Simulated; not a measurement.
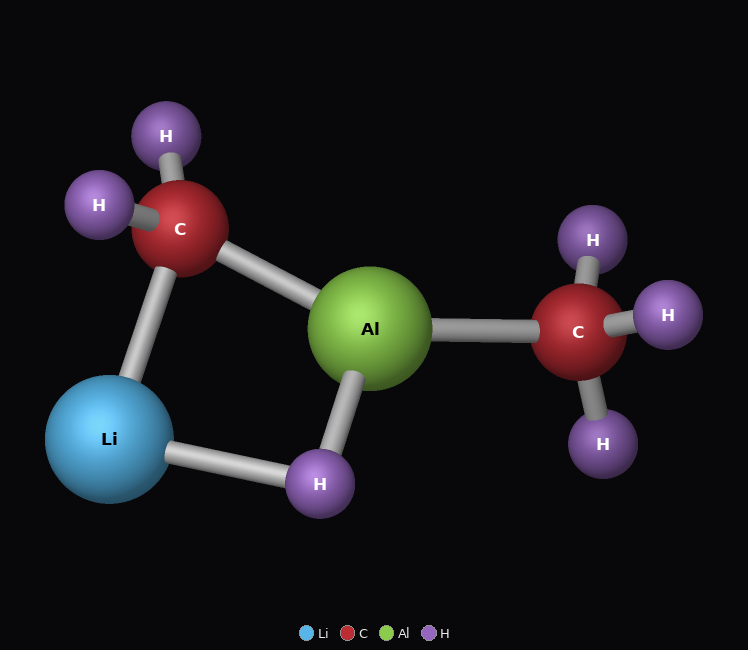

The computed structure is the end point of a PBE0-D4/def2-TZVP optimisation. No frequency run is at hand to confirm it as a minimum. Level of theory: RKS r2SCAN-D4/def2-TZVPP.

Computed properties:

The species is C₂H₆AlLi.
- dispersion correction: −3.8 kJ/mol

Run time: the r2SCAN-D4/def2-TZVPP run behind this (10 atoms in its input) took 6.5 s of wall time on 2 threads of Arm Neoverse V2. The host was shared, so the time is rough. The program was a development build.
